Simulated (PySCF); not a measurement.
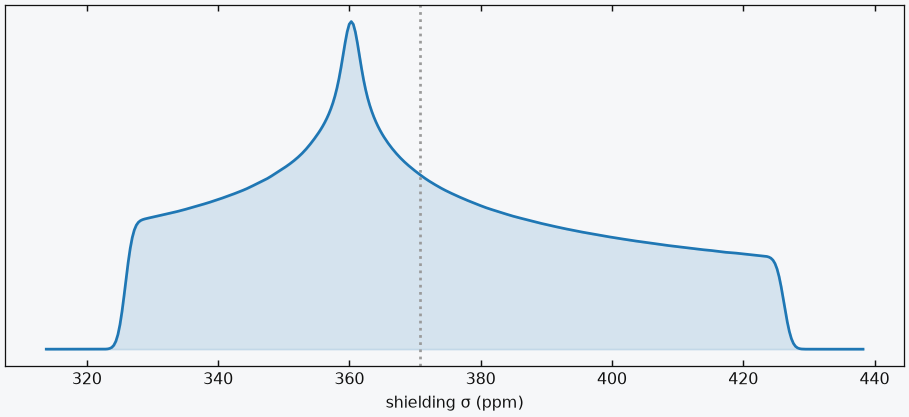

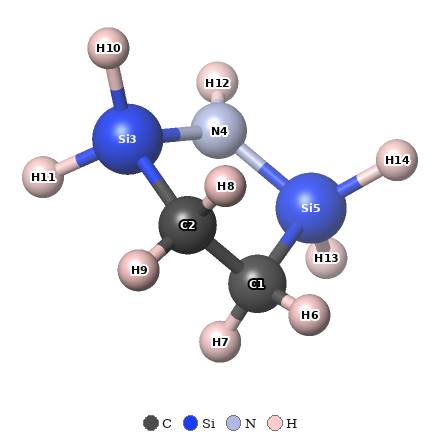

Static powder pattern (²⁹Si) from GIAO shielding tensors of C₂H₉NSi₂, SMILES C1C[SiH2]N[SiH2]1, PBE0/pcSseg-1, PySCF, at a GFN2-xTB geometry (no frequency check); absolute shielding, one fixed geometry of the isolated molecule without any motion, no dipolar terms. The dotted line is the isotropic value; skew is 3(σiso − σ22)/span.

The pattern belongs to Si5. Give the principal values, span and skew.

Si5: σ11, σ22, σ33 = 326, 360, 426 ppm, isotropic 371, span 100 ppm, skew 0.31.

Known limits of this run: the tight-binding geometry is rougher than a DFT one and adds to the error; one conformer of a flexible molecule.

Timing: the PBE0/pcSseg-1 NMR shielding run behind this (14 atoms in its input) needed 15 s of wall time on one thread of Arm Neoverse V2, with a peak memory of 0.7 GiB. The host was shared, so the time is rough.
